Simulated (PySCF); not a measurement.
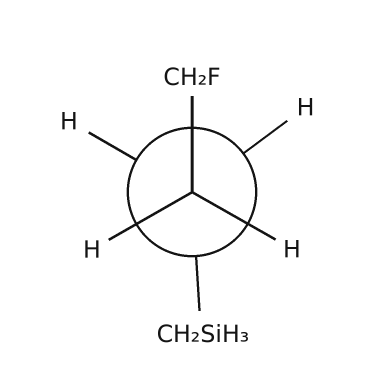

A Newman projection along the Si–C bond, silicon in front; angles are drawn as computed, but eclipsed bonds slightly apart. The geometry was computed by an optimisation with PBE0-D3(BJ)/def2-SVP. No frequency run is at hand to confirm it as a minimum.

Question: Which molecule is it?

Answer: C3H11FSi2, FC[SiH2]CC[SiH3]

Question: What is the torsion angle from the front CH2F to the back CH2SiH3? The sign is positive where the front bond must turn clockwise to cover the back bond.

Answer: 176°, antiperiplanar (anti). The conformation about this bond is staggered.

Time and hardware: the PBE0-D3(BJ)/def2-SVP geometry optimisation behind this (17 atoms in its input) took 43 s (wall time) on one thread (processor not recorded).
